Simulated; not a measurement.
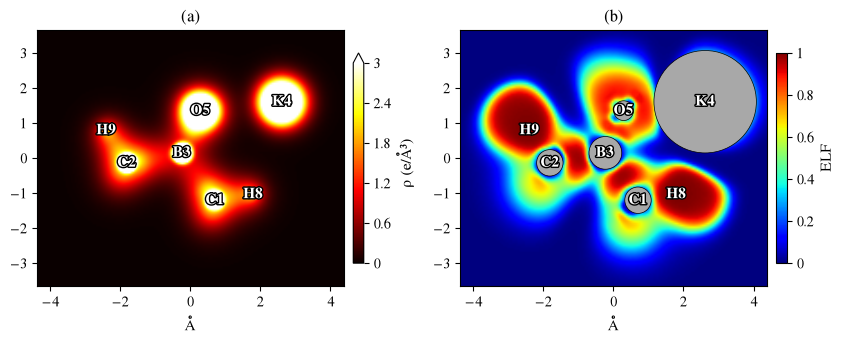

Figure 1: C$_{2}$H$_{6}$BKO. (a) total electron density; (b) ELF on the plane of atoms B3, O5 and K4. Grey discs cover the atomic cores in the ELF map.

Geometry: B3LYP-D3(BJ)/def2-SVP.

Method: isolated molecule in a Gaussian basis; Kohn-Sham density functional theory, functional PBE0.

Input file:

```
crystal:
  periodic: [false, false, false]
  atoms:
    - {symbol: C, position_ang: [0.679643, 0.261235, 0.173265]}
    - {symbol: C, position_ang: [-0.427498, -1.985386, -0.921928]}
    - {symbol: B, position_ang: [-0.112068, -1.154753, 0.421791]}
    - {symbol: K, position_ang: [0.089591, -0.251049, 3.484859]}
    - {symbol: O, position_ang: [-0.452013, -1.562004, 1.622561]}
    - {symbol: H, position_ang: [0.169287, 0.890911, -0.578361]}
    - {symbol: H, position_ang: [1.692426, 0.076897, -0.232124]}
    - {symbol: H, position_ang: [0.815389, 0.902057, 1.073038]}
    - {symbol: H, position_ang: [-0.847540, -2.979724, -0.699158]}
    - {symbol: H, position_ang: [-1.158394, -1.443207, -1.552698]}
    - {symbol: H, position_ang: [0.469792, -2.118847, -1.555228]}
basis:
  gaussian: {orbitals: def2-TZVPD}
total_charge: 0
output: {forces: true, orbitals: {seedname: orbitals}}
hamiltonian: {xc: {name: PBE0}}
```

Run with:

```sh
dft run input.yaml --threads 2 --pin off --max-ram 4350MiB --events-out events.jsonl --progress --plain --runs-dir runs
```

Question: Read the bonding off the picture.

Answer: The plane passes through C, B, K, O and H nuclei.
B–O (1.31 Å): ρ at the midpoint is about 2.4 e/Å³; the ELF peaks at about 0.85 between the atoms; a short, strongly polar bond.
C–B (1.61 Å): ρ is about 1.3 e/Å³ halfway; the ELF peaks at about 1 between the atoms (localised, covalent bonding).
K–O (2.34 Å): ρ is about 0.29 e/Å³ halfway; the ELF is about 0.10 at the midpoint; a largely ionic contact.
K–B (3.20 Å): the density is about 0.32 e/Å³ at the midpoint; the ELF is about 0.50 at the midpoint.
C–K (3.40 Å): ρ at the midpoint is about 0.05 e/Å³; the ELF is about 0 at the midpoint.

Timing: the run behind this (11 atoms in its input) took 21 s of wall time on 2 threads of AMD EPYC (Zen 3). The host was shared, so the time is rough. The program was a development build.
